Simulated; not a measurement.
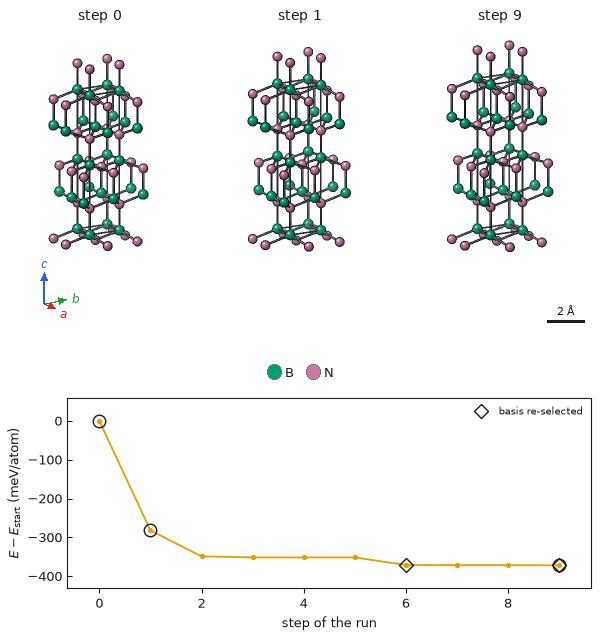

Frames of a relaxation of a crystal of BN (built on the 4H polytype type), marked on the history of the run. The picture is a ball-and-stick view of the cell of the calculation, seen slightly off an axis.

Theory: DFT, PBE, plane waves, PAW.

Input file:
```yaml
crystal:
  lattice:
    - [2.3841700163, 0.0, 0.0]
    - [-1.1920850082, 2.0647518011, 0.0]
    - [0.0, 0.0, 7.7866992733]
  atoms:
    - { symbol: B, position: [0.0, 0.0, 0.0] }
    - { symbol: B, position: [0.3333333333, 0.6666666667, 0.25] }
    - { symbol: B, position: [0.0, 0.0, 0.5] }
    - { symbol: B, position: [0.6666666667, 0.3333333333, 0.75] }
    - { symbol: "N", position: [0.0, 0.0, 0.1875] }
    - { symbol: "N", position: [0.3333333333, 0.6666666667, 0.4375] }
    - { symbol: "N", position: [0.0, 0.0, 0.6875] }
    - { symbol: "N", position: [0.6666666667, 0.3333333333, 0.9375] }
kpoints:
  mp_grid: { grid: [12, 12, 4] }
hamiltonian:
  xc: pbe
scf:
  occupations: { method: fermi_dirac, width: 0.02 }
relax:
  f_tol: 0.005
  cell: {}
```

Launched with:
```bash
dft run input.yaml --threads 2 --pin off --max-ram 29491MiB --backend cpu --events-out ev --progress --plain --runs-dir out
```

Question: What happens along the run?

Answer: The largest moves relative to the cell, 0.004 Å, are those of N5 and N7. N7 goes along −c. Largest moves by element: N 0.004 Å, B 0.003 Å. Cell: a = b 2.384 → 2.558 Å (+7.3 %), c 7.787 → 8.409 Å (+8.0 %). Volume +24.4 %. Some distances before and after: B2–N6 1.460 → 1.583 Å, B1–N5 1.460 → 1.569 Å. The space group stays P6_3mc (No. 186). After 7 accepted moves (9 points after the start) the energy has fallen by 372 meV per atom. The largest force component goes from 0.31 to 0.0038 eV/Å. The pressure goes from 120.59 to 0.05 GPa. The SCF was repeated twice at an unchanged geometry on a basis and grid sized afresh for the cell, which shifted the energy by 19.6 meV per atom at most. Energy changes below include the shifts from bases selected anew. From step 0 to 1: volume +11.8 %, energy −282 meV per atom. From step 1 to 9: volume +11.2 %, energy −90.0 meV per atom.

| step | E − E(0), meV/atom | largest force component, eV/Å | pressure, GPa | volume, Å³/atom | note |
| --- | --- | --- | --- | --- | --- |
| 0 | 0.00 | 0.3088 | 120.59 | 4.791 |  |
| 1 | -282.13 | 0.1022 | 46.33 | 5.357 |  |
| 2 | -348.91 | 0.0609 | -6.91 | 5.994 |  |
| 3 | -351.59 | 0.0243 | -0.70 | 5.902 |  |
| 4 | -351.67 | 0.0081 | 0.00 | 5.893 |  |
| 5 | -351.67 | 0.0005 | 0.00 | 5.893 |  |
| 6 | -371.22 | 0.0030 | 4.27 | 5.893 | same geometry, new basis |
| 7 | -371.67 | 0.0027 | 0.32 | 5.954 |  |
| 8 | -371.64 | 0.0037 | 0.01 | 5.958 |  |
| 9 | -372.11 | 0.0038 | 0.05 | 5.958 | same geometry, new basis |

The PBE relaxation behind this (8 atoms in its input) took 17 s on 2 threads of AMD EPYC 7R13 (Zen 3), with a peak memory of 0.4 GiB. The host was shared, so the time is rough. The program was a development build.
